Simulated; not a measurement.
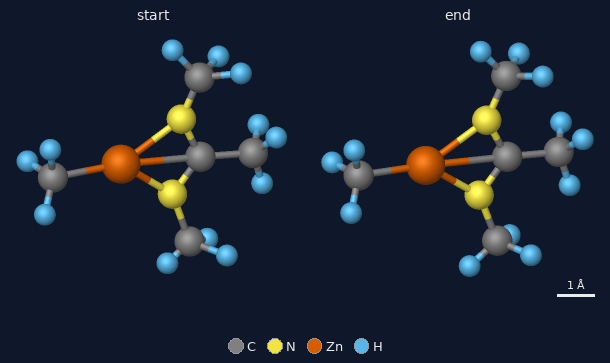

The structure of C5H12N2Zn before (left) and after (right) a relaxation, at one scale.

The picture is a ball-and-stick view, seen at a tilt.

Method: RKS PBE-d4/def2-mTZVPP.

Input
```yaml
crystal:
  periodic: [false, false, false]
  atoms:
    - {symbol: C, position_ang: [0.188518, -2.127580, -0.758490]}
    - {symbol: C, position_ang: [0.004164, -0.712814, -0.240195]}
    - {symbol: N, position_ang: [-0.040992, 0.279945, -1.141548]}
    - {symbol: C, position_ang: [0.058883, 0.297938, -2.445215]}
    - {symbol: Zn, position_ang: [-0.111927, 1.499335, 0.541165]}
    - {symbol: C, position_ang: [-0.151548, 3.349689, 1.387016]}
    - {symbol: N, position_ang: [-0.067758, -0.371243, 1.006435]}
    - {symbol: C, position_ang: [0.052579, -1.380272, 2.167722]}
    - {symbol: H, position_ang: [0.856160, -2.231392, -1.532286]}
    - {symbol: H, position_ang: [-0.735789, -2.514045, -1.320981]}
    - {symbol: H, position_ang: [0.048896, -2.850364, 0.059052]}
    - {symbol: H, position_ang: [-0.109806, 1.329144, -2.971291]}
    - {symbol: H, position_ang: [0.836692, -0.415597, -3.062702]}
    - {symbol: H, position_ang: [-0.722182, -0.488777, -2.945452]}
    - {symbol: H, position_ang: [0.448697, 3.507845, 2.307618]}
    - {symbol: H, position_ang: [0.240452, 3.998871, 0.527712]}
    - {symbol: H, position_ang: [-1.202431, 3.666309, 1.405963]}
    - {symbol: H, position_ang: [0.131970, -0.931312, 2.902318]}
    - {symbol: H, position_ang: [-0.591226, -2.269164, 2.148809]}
    - {symbol: H, position_ang: [1.051287, -2.056204, 2.022857]}
basis:
  gaussian: {orbitals: def2-mTZVPP}
hamiltonian: {xc: {name: PBE}, dispersion: d4}
relax: {f_tol: 0.0001, max_steps: 2}
output: {forces: true}
```

Run as
```bash
dft run in.yaml --threads 4 --pin off --events-out ev --progress --plain --max-ram 66560MiB --backend cuda --devices 0, --max-vram 37GiB
```

What changed between the two?

The relaxation stopped without meeting its thresholds, so the last structure isn't shown to be converged. The input was poor on purpose: steps. Over 1 geometry step the energy falls by 3.279 eV. Largest force component: 15 eV/Å at the start, 3.9 eV/Å at the end. The atom that moves furthest after the best rigid fit is H13 (0.19 Å). By element the largest moves are H 0.19 Å, C 0.11 Å, N 0.06 Å, Zn 0.03 Å. Among the contacts that change: C8–H18 0.865 → 1.038 Å, C8–H20 1.215 → 1.150 Å, N3–C4 1.308 → 1.369 Å, C2–Zn5 2.349 → 2.410 Å. Among the angles between lasting bonds that change: H13–C4–H14 79.8° → 101.5°, H19–C8–H20 91.7° → 104.2°, H9–C1–H11 125.2° → 116.9°.

The run behind this (20 atoms in its input) lasted 14 s of wall time on one NVIDIA H100 GPU, with 4 threads of AMD EPYC 7R13. The host and GPU were shared, and the program was a development build.
